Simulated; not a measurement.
# Sn3GeO8: the cell at several levels of theory, part 2 of 3

The system is Sn3GeO8 built on the tetragonal host prototype, a generated structure that needn't be the ground state.

Plane waves.

## (3) Relaxation with r2SCAN

The cell of step 2 is the starting point.

File input.yaml:

```yaml
crystal:
  lattice:
    - [3.8743255021, 0.0, 0.0]
    - [0.0, 6.424329959, 0.0]
    - [0.0, 0.0, 5.8838863965]
  atoms:
    - { symbol: Sn, position: [0.5, 0.0, 0.5268644996] }
    - { symbol: Sn, position: [0.0, 0.7469585522, -0.0483421139] }
    - { symbol: O, position: [0.5, 0.7251572918, 0.3703763766] }
    - { symbol: O, position: [0.0, 0.0, 0.1514872681] }
    - { symbol: O, position: [0.0, 0.0, 0.6751841916] }
    - { symbol: O, position: [0.5, 0.7403299131, 0.8180022979] }
    - { symbol: Ge, position: [0.5, 0.5, 0.5564936838] }
    - { symbol: Sn, position: [0.0, 0.2530414478, -0.0483421139] }
    - { symbol: O, position: [0.5, 0.2748427082, 0.3703763766] }
    - { symbol: O, position: [0.0, 0.5, 0.1453706047] }
    - { symbol: O, position: [0.0, 0.5, 0.6645266312] }
    - { symbol: O, position: [0.5, 0.2596700869, 0.8180022979] }
kpoints:
  mp_grid: { grid: [6, 4, 4] }
hamiltonian:
  xc: r2scan
scf:
  occupations: { method: fermi_dirac, width: 0.02 }
relax:
  f_tol: 0.005
  cell: {}
output:
  write_density: true
  write_potential: true
  elf: true
  volumetric_format: npy
```

Standard output:

```text
Engine: dft, x86_64-unknown-linux-gnu
Pseudopotentials: kind: paw
Pseudopotential: Sn, paw, valence charge 14, recommended cutoff 500 eV (meta_gga), Sn.paw
Pseudopotential: O, paw, valence charge 6, recommended cutoff 500 eV (meta_gga), O.paw
Pseudopotential: Ge, paw, valence charge 14, recommended cutoff 500 eV (meta_gga), Ge.paw
Functional definition: r2SCAN
  parameter k0 = 0.174
  parameter k1 = 0.065
  parameter a1 = 4.9479
  exchange = r2scan_x(k0 = k0, k1 = k1, a1 = a1)
  correlation = r2scan_c
Crystal: 12 atoms, lattice volume = 146.450 Å³
Basis set: ecut = 500 eV, 3741 PW (Γ), exchange–correlation on 120×192×180 points (64 copies of the dense FFT grid, shifted against one another)
Bands: 64, of which v1, the nominal top of the filled ones, is band 52 counted from 1 (51 counted from 0)
Symmetry: 4 space group operations
Space group: Pmm2 (ITA 25), of the structure as read, at distance tolerance 5.3e-5 Å
k-points: 36 of 96 (time reversal used)
Non-local potential: Sn, projectors of the file, l = 0: 2, l = 1: 2, l = 2: 2, l = 3: 2
Non-local potential: O, projectors of the file, l = 0: 2, l = 1: 2, l = 2: 1
Non-local potential: Ge, projectors of the file, l = 0: 2, l = 1: 2, l = 2: 3, l = 3: 1
PAW form: soft (Blöchl's): semilocal exchange-correlation on the pseudo side does not see the compensation charge
PAW frozen core: Sn, regenerated for the run's functional (the file was generated under x = pbe(κ = 0.804, μ = 0.2195149727645171), c = pbe(β = 0.06672455060314922))
PAW frozen core: O, regenerated for the run's functional (the file was generated under x = pbe(κ = 0.804, μ = 0.2195149727645171), c = pbe(β = 0.06672455060314922))
PAW frozen core: Ge, regenerated for the run's functional (the file was generated under x = pbe(κ = 0.804, μ = 0.2195149727645171), c = pbe(β = 0.06672455060314922))
PAW one-centre angular grid: Sn, 590 points (default); XC on 249 of its mesh's 2787 points in the sphere
PAW one-centre angular grid: O, 302 points (default); XC on 160 Gauss nodes
PAW one-centre angular grid: Ge, 590 points (default); XC on 160 Gauss nodes
Initial density: superposition of atomic densities (neutral atoms: chi_scale 0, normalization atom), corrected by the library's trained network
Initial wavefunctions: pseudopotential atomic-orbital guess
Functional: x = r2scan, c = r2scan; τ floored in thin density (d = 2e-4 eV/Å³)
SCF iter   1: F=—  HF=-26965.781143 eV  |F-HF|=—  |Δ(HF+E_count)|=         —  Δρ=1.10e-2  dr2=1.52e-1  dr2_τ=4.81e-1  ethr=1.77e-3  ⟨swp⟩=6.3  Hψ=9772  notcnv=0  defer=14
preconditioner: auto → Resta (q_TF=auto, 2.577 Å⁻¹)  ε∞=3.4  [insulator: Δε(μ)=1.506 eV  Ē_g=20.402 eV  σ=0.020 eV  W_gap=1.00  n_scr=42 (ndim 8)  ℏωp=31.3 eV  f_vac=0.045  D(μ)=0.00/eV (n_scr^D=0)  ε∞_Penn≈3.4]
SCF iter   2: F=—  HF=-26965.962861 eV  |F-HF|=—  |Δ(HF+E_count)|=   1.82e-1  Δρ=6.30e-3  dr2=3.46e-2  dr2_τ=2.64e-3  ethr=1.46e-4  ⟨swp⟩=2.1  Hψ=4702  notcnv=0  defer=269
SCF iter   3: F=—  HF=-26965.960786 eV  |F-HF|=—  |Δ(HF+E_count)|=   2.07e-3  Δρ=1.72e-3  dr2=3.53e-3  dr2_τ=4.49e-4  ethr=3.33e-5  ⟨swp⟩=2.6  Hψ=3635  notcnv=0  defer=269
SCF iter   4: F=—  HF=-26965.960694 eV  |F-HF|=—  |Δ(HF+E_count)|=   9.27e-5  Δρ=7.59e-4  dr2=7.38e-4  dr2_τ=1.28e-4  ethr=3.39e-6  ⟨swp⟩=2.0  Hψ=4070  notcnv=0  defer=269
SCF iter   5: F=—  HF=-26965.960810 eV  |F-HF|=—  |Δ(HF+E_count)|=   1.17e-4  Δρ=1.93e-4  dr2=3.42e-5  dr2_τ=4.41e-6  ethr=7.10e-7  ⟨swp⟩=2.0  Hψ=2983  notcnv=0  defer=269
SCF iter   6: F=—  HF=-26965.960635 eV  |F-HF|=—  |Δ(HF+E_count)|=   1.75e-4  Δρ=6.83e-5  dr2=6.08e-6  dr2_τ=6.31e-7  ethr=3.29e-8  ⟨swp⟩=2.0  Hψ=3907  notcnv=0  defer=269
SCF iter   7: F=—  HF=-26965.960635 eV  |F-HF|=—  |Δ(HF+E_count)|=   3.87e-8  Δρ=2.44e-5  dr2=7.48e-7  dr2_τ=1.02e-7  ethr=5.85e-9  ⟨swp⟩=2.0  Hψ=3907  notcnv=0  defer=269
SCF iter   8: F=—  HF=-26965.960635 eV  |F-HF|=—  |Δ(HF+E_count)|=   1.47e-8  Δρ=9.40e-6  dr2=1.16e-7  dr2_τ=1.41e-8  ethr=9.62e-11  ⟨swp⟩=11.9  Hψ=21207  notcnv=0
SCF iter   9: F=-26965.960635 eV  HF=-26965.960635 eV  |F-HF|=6.91e-9  |Δ(HF+E_count)|=   2.45e-8  Δρ=3.27e-6  dr2=1.66e-8  dr2_τ=1.42e-9  ethr=9.62e-11  ⟨swp⟩=11.9  Hψ=21161  notcnv=0
SCF 1 converged in 9 iterations: F = -26965.960635 eV  dr2 = 1.66e-8
relax step   1: F+E_penalty+E_count = -26965.96063542 eV  Δ(F+E_penalty+E_count) = +0.000e0 eV  max|allowed force component| = 5.343e-1 eV/Å  Δτ_max = 0.0000 Å  P = -7.853 GPa  Ω = 146.450 Å³  (9 SCF iters, dr2 threshold 1.00e-7 eV, accepted)
[... from here on, the SCF cycles and remarks between the steps are left out ...]
relax step   2: F+E_penalty+E_count = -26966.13015062 eV  Δ(F+E_penalty+E_count) = -1.695e-1 eV  max|allowed force component| = 3.244e-1 eV/Å  Δτ_max = 0.0886 Å  P = +0.713 GPa  Ω = 135.824 Å³  energy of the carried Pulay correction = +5.645e-3 eV  (7 SCF iters, dr2 threshold 1.20e-6 eV, accepted)
relax step   3: F+E_penalty+E_count = -26966.15028200 eV  Δ(F+E_penalty+E_count) = -2.013e-2 eV  max|allowed force component| = 2.088e-1 eV/Å  Δτ_max = 0.0448 Å  P = +0.036 GPa  Ω = 137.562 Å³  energy of the carried Pulay correction = +4.693e-3 eV  (7 SCF iters, dr2 threshold 1.20e-6 eV, accepted)
relax step   4: F+E_penalty+E_count = -26966.16081731 eV  Δ(F+E_penalty+E_count) = -1.054e-2 eV  max|allowed force component| = 1.142e-1 eV/Å  Δτ_max = 0.0178 Å  P = -0.054 GPa  Ω = 137.206 Å³  energy of the carried Pulay correction = +4.887e-3 eV  (6 SCF iters, dr2 threshold 1.20e-6 eV, accepted)
relax step   5: F+E_penalty+E_count = -26966.16799891 eV  Δ(F+E_penalty+E_count) = -7.182e-3 eV  max|allowed force component| = 7.128e-2 eV/Å  Δτ_max = 0.0168 Å  P = +0.138 GPa  Ω = 136.573 Å³  energy of the carried Pulay correction = +5.234e-3 eV  (6 SCF iters, dr2 threshold 1.20e-6 eV, accepted)
relax step   6: F+E_penalty+E_count = -26966.17398220 eV  Δ(F+E_penalty+E_count) = -5.983e-3 eV  max|allowed force component| = 4.083e-2 eV/Å  Δτ_max = 0.0200 Å  P = +0.131 GPa  Ω = 136.067 Å³  energy of the carried Pulay correction = +5.512e-3 eV  (6 SCF iters, dr2 threshold 1.20e-6 eV, accepted)
relax step   7: F+E_penalty+E_count = -26966.17468154 eV  Δ(F+E_penalty+E_count) = -6.993e-4 eV  max|allowed force component| = 7.948e-2 eV/Å  Δτ_max = 0.0198 Å  P = -0.155 GPa  Ω = 135.661 Å³  energy of the carried Pulay correction = +5.736e-3 eV  (6 SCF iters, dr2 threshold 7.26e-7 eV, accepted)
relax step   8: F+E_penalty+E_count = -26966.17554788 eV  Δ(F+E_penalty+E_count) = -8.663e-4 eV  max|allowed force component| = 4.227e-2 eV/Å  Δτ_max = 0.0067 Å  P = +0.085 GPa  Ω = 135.767 Å³  energy of the carried Pulay correction = +5.677e-3 eV  (6 SCF iters, dr2 threshold 5.42e-7 eV, accepted)
relax step   9: F+E_penalty+E_count = -26966.17555106 eV  Δ(F+E_penalty+E_count) = -3.183e-6 eV  max|allowed force component| = 3.013e-2 eV/Å  Δτ_max = 0.0015 Å  P = -0.027 GPa  Ω = 135.909 Å³  energy of the carried Pulay correction = +5.599e-3 eV  (5 SCF iters, dr2 threshold 1.12e-7 eV, accepted)
relax step  10: F+E_penalty+E_count = -26966.17565867 eV  Δ(F+E_penalty+E_count) = -1.076e-4 eV  max|allowed force component| = 9.222e-3 eV/Å  Δτ_max = 0.0033 Å  P = +0.005 GPa  Ω = 135.849 Å³  energy of the carried Pulay correction = +5.632e-3 eV  (5 SCF iters, dr2 threshold 5.67e-8 eV, accepted)
relax step  11: F+E_penalty+E_count = -26966.17567121 eV  Δ(F+E_penalty+E_count) = -1.254e-5 eV  max|allowed force component| = 7.370e-3 eV/Å  Δτ_max = 0.0013 Å  P = -0.009 GPa  Ω = 135.832 Å³  energy of the carried Pulay correction = +5.641e-3 eV  (5 SCF iters, dr2 threshold 5.32e-9 eV, accepted)
relax step  12: F+E_penalty+E_count = -26966.17568165 eV  Δ(F+E_penalty+E_count) = -1.044e-5 eV  max|allowed force component| = 1.831e-3 eV/Å  Δτ_max = 0.0005 Å  P = +0.002 GPa  Ω = 135.826 Å³  energy of the carried Pulay correction = +5.644e-3 eV  (6 SCF iters, dr2 threshold 3.40e-9 eV, accepted)
relax step  13: F+E_penalty+E_count = -26966.16947621 eV  Δ(F+E_penalty+E_count) = +6.205e-3 eV  max|allowed force component| = 2.036e-3 eV/Å  Δτ_max = 0.0000 Å  P = +0.028 GPa  Ω = 135.826 Å³  stress off target by 3.67e-2 GPa  SCF on the basis re-selected at this cell (its energy is not comparable with the rows above)  (6 SCF iters)
basis re-selected at this cell: Δ(F+E_penalty+E_count) = +6.205e-3 eV, ΔP = +0.026 GPa vs the last step (what re-selecting the basis moved, of the pressure what is left beyond the Pulay correction that the steps carried, after the strain that the cell walked since its last selection, with what the two solves' SCF thresholds leave and, on support functions, any second-order correction that the steps lacked; it is no measure of the basis error at this ecutwfc). This SCF's stress stands 3.67e-2 GPa from its target on what of the cell is left free (relax.cell.stress_tol is 5.00e-2 GPa) and its largest allowed force component is 2.04e-3 eV/Å (relax.f_tol is 5.00e-3 eV/Å): within both
SCF converged after 6 iterations
Free energy (F): -26966.169476 eV
Harris-Foulkes:  -26966.169476 eV  (|F-HF|=3.64e-11)
Internal energy: -26966.169476 eV  (E = F + TS)
E sigma→0 (E₀):  -26966.169476 eV
Fermi energy:    10.198963 eV
--- Per-component energies (eV) ---
  E_band       = -342.487740
  E_kinetic    = 2092.728748
  E_local      = -6987.353895  (includes V_loc(G=0)·N_el)
  E_nonlocal   = 717.587937
  E_hartree    = 3376.141835
  E_xc         = -1769.897143
  E_vxc        = -1213.181239  (∫ρ·V_xc dr)
  E_paw        = -15835.791894  (= ΣΔE_a)
  E_vpaw       = -1780.463632  (= ΣTr[D̂ρ^β])
  E_aug_tail   = 0.008004  (compensation charges beyond the density's cutoff)
  E_vtau       = 75.902282  (kinetic-family band-sum trace: ∫τ·v_τ [+ j·A + Jᵃ·Aᵃ] dr)
  E_ewald      = -8560.457734
  E_core_change = 0.864666  (= ΣΔE_core)
  E_smearing   = -0.000000  (= −TS)
  E_closure    = 0.000000  (closes the sum)
  Σ components = -26966.169476   (vs F -26966.169476, Δ=0.00e0)
--- Forces (eV/Å), atoms counted from 1 ---
  atom   1  Sn     0.00000000    -0.00000000    -0.00030662
  atom   2  Sn     0.00000000     0.00203609    -0.00014128
  atom   3  O     -0.00000000    -0.00092646    -0.00034268
  atom   4  O     -0.00000000     0.00000000     0.00063579
  atom   5  O      0.00000000    -0.00000000    -0.00005892
  atom   6  O     -0.00000000    -0.00071017    -0.00074655
  atom   7  Ge     0.00000000    -0.00000000     0.00083464
  atom   8  Sn     0.00000000    -0.00203609    -0.00014128
  atom   9  O      0.00000000     0.00092646    -0.00034268
  atom  10  O      0.00000000    -0.00000000     0.00137038
  atom  11  O      0.00000000    -0.00000000     0.00005294
  atom  12  O     -0.00000000     0.00071017    -0.00074655
  max |Σ_I F_I| component: 6.72e-5 eV/Å
--- Stress (GPa, compression-positive) ---
        0.020742       0.000000       0.000000
        0.000000       0.036739       0.000000
        0.000000       0.000000       0.027630
  P = ⅓ Tr σ = 0.0284 GPa (0.284 kbar)
--- Band table (eV; the first three rows and the last of 36) ---
  k-point 0: bands = ["-15.3655", "-15.3455", "-15.1942", "-15.1639", "-15.0775", "-12.4914", "-12.2407", "-12.1426", "-12.1084", "-11.8768", "-11.7884", "-11.7428", "-11.5076", "-11.4691", "-11.3842", "-11.3581", "-11.3440", "-11.2305", "-11.1829", "-11.1456", "-11.0181", "-9.2503", "-9.0225", "-8.5581", "-8.4575", "-7.7827", "-7.3187", "-6.8413", "1.9684", "2.6865", "2.8546", "3.4025", "4.5365", "4.7681", "5.0441", "5.1239", "5.3263", "5.8778", "6.5432", "6.8426", "6.8570", "7.0326", "7.2217", "7.6081", "7.6743", "8.1652", "8.1996", "8.2879", "8.4162", "8.5230", "9.0963", "9.3472", "10.9351", "13.7375", "14.0881", "14.6336", "16.8529", "17.5655", "18.5224", "18.7638", "19.3240", "20.0065", "20.3656", "20.3980"]
[... 3 lines left out ...]
--- Relaxed structure (12 steps of the walk, 12 accepted, 1 SCFs on fresh bases) ---
  F+E_penalty+E_count = -26966.16947621 eV   max|allowed force component| = 2.036e-3 eV/Å   (the final SCF, on the basis selected at the relaxed cell)
  cell:  # Å, volume = 135.8265 Å³
    - [3.7360237366612776, 0.0, 0.0]
    - [0.0, 6.473818844075999, 0.0]
    - [0.0, 0.0, 5.615833749130092]
  atoms:
    - { symbol: Sn, position: [0.5, 3.867531702869396e-21, 0.5134485892915075] }
    - { symbol: Sn, position: [-1.030771972832165e-35, 0.7473703584683778, -0.036265364739537516] }
    - { symbol: O, position: [0.5, 0.7262948839154725, 0.3585840268361638] }
    - { symbol: O, position: [2.1197979347097896e-36, 3.867531702869396e-21, 0.1686007628218194] }
    - { symbol: O, position: [2.1197979347097896e-36, 3.867531702869396e-21, 0.6778623826681177] }
    - { symbol: O, position: [0.5, 0.7409604903916934, 0.8201313467585872] }
    - { symbol: Ge, position: [0.5, 0.5000000000000001, 0.5429933738066353] }
    - { symbol: Sn, position: [-1.0501899691806517e-35, 0.2526296415316222, -0.036265364739537516] }
    - { symbol: O, position: [0.5, 0.27370511608452763, 0.3585840268361638] }
    - { symbol: O, position: [2.1197979347097896e-36, 0.5000000000000001, 0.1540603676125181] }
    - { symbol: O, position: [2.1197979347097896e-36, 0.5000000000000001, 0.6581345062889763] }
    - { symbol: O, position: [0.5, 0.2590395096083066, 0.8201313467585872] }
```

Run time: 39 s. Hardware: 1 × NVIDIA H100 80GB HBM3 with 2 threads of AMD EPYC 7R13 (Zen 3), shared host; peak host memory 1.4 GiB.

The steps:

```
step  energy change (meV/atom)  largest force (eV/Å)  pressure (GPa)  volume (Å³/atom)
   1                       0.0                0.5343           -7.85            12.204
   2                     -14.1                0.3244            0.71            11.319
   3                     -15.8                0.2088            0.04            11.464
   4                     -16.7                0.1142           -0.05            11.434
   5                     -17.3                0.0713            0.14            11.381
   6                     -17.8                0.0408            0.13            11.339
   7                     -17.8                0.0795           -0.15            11.305
   8                     -17.9                0.0423            0.09            11.314
   9                     -17.9                0.0301           -0.03            11.326
  10                     -17.9                0.0092            0.01            11.321
  11                     -17.9                0.0074           -0.01            11.319
  12                     -17.9                0.0018            0.00            11.319
  13                     -17.4                0.0020            0.03            11.319
```

Step 13 solves the same cell on a plane-wave basis chosen anew, so the energy can jump there without a move.

The table lists every geometry solved, with passes on a fresh basis, whose energies don't compare exactly with the rows above.

|  | before | after | change |
| --- | --- | --- | --- |
| a (Å) | 3.874 | 3.736 | -3.57 % |
| b (Å) | 6.424 | 6.474 | +0.77 % |
| c (Å) | 5.884 | 5.616 | -4.56 % |
| volume (Å³/atom) | 12.204 | 11.319 | -7.25 % |
| shortest distance (Å) | 1.814 | 1.794 | -1.11 % |
| space group | Pmm2 | Pmm2 | same |

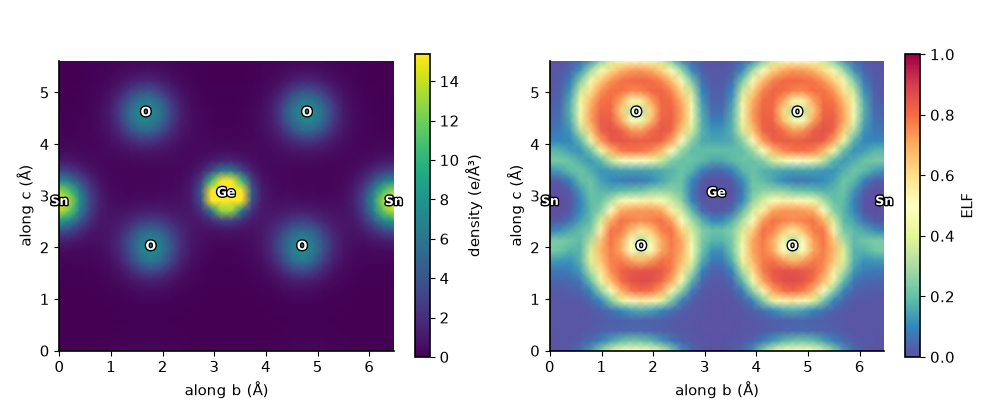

Density (left) and ELF (right) in a lattice plane of the grid's cell (edges 6.47 and 5.62 Å, at 0.500 of the third edge), which holds Sn and O and Ge. Only atoms in the plane are labelled; the density scale stops at 15.37 e/Å³. Both are smooth fields of the valence electrons: close to the nuclei they are not physical.

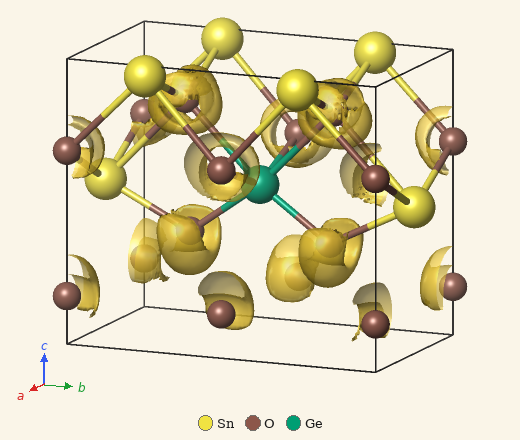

Surface of ELF = 0.81, drawn in one cell.

Outside the cores ELF peaks at 0.87 in the shell around O, 0.6 Å from O; 0.87 beside O, off the lines to its neighbours, 0.7 Å from O.

(Part 2 of 3 ends here.)
